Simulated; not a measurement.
# Tl2S (model cell, started as antifluorite), mode at q = (0, -0.5, -0.5) of 63.8i cm⁻¹, pattern of space group no. 59: energy from the parent against largest atomic shift, fitted and tested on a withheld row

System: Tl2S (model cell, started as antifluorite), mode at q = (0, -0.5, -0.5) of 63.8i cm⁻¹, pattern of space group no. 59, 2 S and 4 Tl in the cell. Cell as run: a = 4.970, b = 4.970, c = 7.029 Å, angles 90.0, 90.0, 90.0°, 6 atoms. From the study “Tl2S (model cell, started as antifluorite): a soft mode frozen in”.

Method: DFT LDA, scalar-relativistic, plane waves, PAW. Settings shared by all rows: cutoff 420 eV, Gaussian occupations, smearing width 0.01 eV. Each path keeps the symmetry of its pattern, so a lower phase may lie along a pattern not tried. Spin-orbit coupling is left out, which can matter for the heavy elements here. The starting cell was built on a prototype and not taken from a measurement, so the phase need not exist.

Results; the value marked ? is withheld:

```csv
largest atomic shift (Å),energy from the parent (meV/atom)
0,0.000
0.04,-0.181
0.08,-0.696
0.14,-1.933
0.22,?
0.32,-7.719
0.45,-9.647
0.6,-1.949
```

**Question.** Fit the rows given and predict the energy from the parent at largest atomic shift = 0.22 Å.

**Law.** Measured from the parent, where it is zero, the energy is expanded in even powers of the amplitude, as for a mode whose two signs are alike. In symbols, E = c2 u² + c4 u⁴ + c6 u⁶, with energy from the parent in meV/atom.

**Fit.** Least squares on 6 rows gives c2 = -104.616, c4 = 288.922 and c6 = -37.1198.

```csv
largest atomic shift (Å),computed,fit,computed − fit
0.04,-0.181,-0.1666,-0.0144
0.08,-0.696,-0.6577,-0.0383
0.14,-1.933,-1.9398,0.0068
0.32,-7.719,-7.7230,0.0040
0.45,-9.647,-9.6454,-0.0016
0.6,-1.949,-1.9493,0.0003
```

The quadratic term is negative, so the parent is unstable along this mode; the fit's minimum lies at u = 0.433 Å, 9.7 meV/atom down.

**Prediction.** At largest atomic shift = 0.22 Å the law predicts -4.3908 meV/atom. The computed value is -4.247 meV/atom, 0.1438 above the prediction (3.3 % of it). The row lies between fitted rows, so this is an interpolation. The miss is 8.5 times the rms residual of the fit, 0.0170.

So the prediction fails: the law follows the fitted rows but not this one.

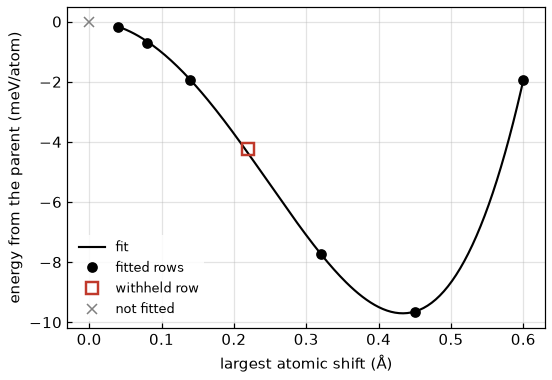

The rows, the fitted law and the withheld row.

Wall times in the study that this comes from, which may hold more runs than are used here (LDA, Tl2S, cutoff 420 eV), all on 4 threads of AMD EPYC 7R43 (Zen 3), shared host:

| run | atoms | k-mesh | q-mesh | runs | wall time |
| --- | --- | --- | --- | --- | --- |
| SCF | 3 | 4×4×4 | – | 1 | 0.98 s |
| cell relaxation | 3 | 8×8×8 | – | 3 | 4.1 to 9.7 s each |
| DFPT phonons | 3 | 8×8×8 | 2×2×2 | 1 | 4.7 min |
| SCF | 6 | 6×6×6 | – | 9 | 7.2 to 34 s each |

[Logs are printed without paths, hosts, clocks, repeated set-up lines and the standing remarks that a program may print on its own settings, such as how far it seeks lower states.]

[Hosts, paths, dates, database ids (printed as entryN), source tags and the programs' standing remarks are cut or masked in the printed files.]
